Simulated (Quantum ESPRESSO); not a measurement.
# The band structure of SbTeI

A single layer of SbTeI with a hexagonal cell, 3.7 Å from its lowest to its highest nuclei, a = 4.327 Å in the plane. The bands below were calculated in Quantum ESPRESSO with the PBE functional (a plane-wave cutoff of 1197 eV). Dots are the computed points. Zero is the top of the valence band.

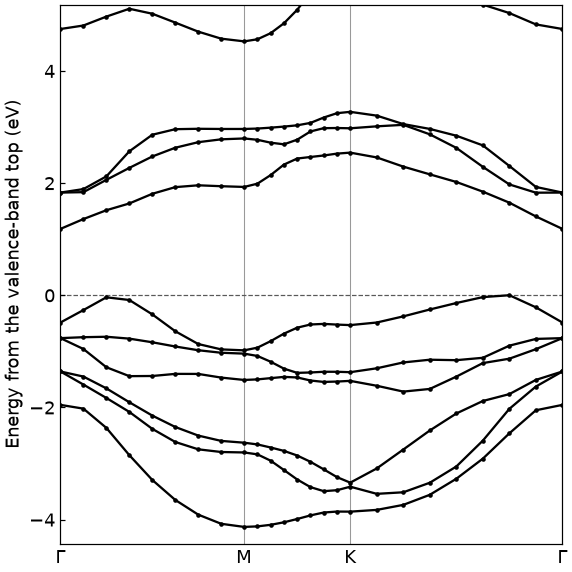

**Where on the path does the valence band peak?** Between Γ and K (about 25 % of the way from Γ).

**Where is the bottom of the conduction band?** At Γ.

**Is the gap on this path direct, and how large is it?** Indirect, 1.18 eV; the smallest vertical gap is 1.55 eV.

PBE as a rule gives too small a gap, so the measured one is probably larger. Spin–orbit coupling is left out.

Measured cost of this study's runs, whether or not they are used above (Quantum ESPRESSO's pw.x, PBE, SbTeI, 3 atoms, cutoff 88 Ry), all on 4 MPI ranks of Arm Neoverse V1, shared host:

| run | k-mesh | wall time |
| --- | --- | --- |
| SCF | 9×9×1 | 70 s |
| bands at fixed density | – | 35 s |

Each time is that of one step. Some steps read the files of earlier runs, which need not all be listed here.

[This study's Quantum ESPRESSO runs used version 7.5.]
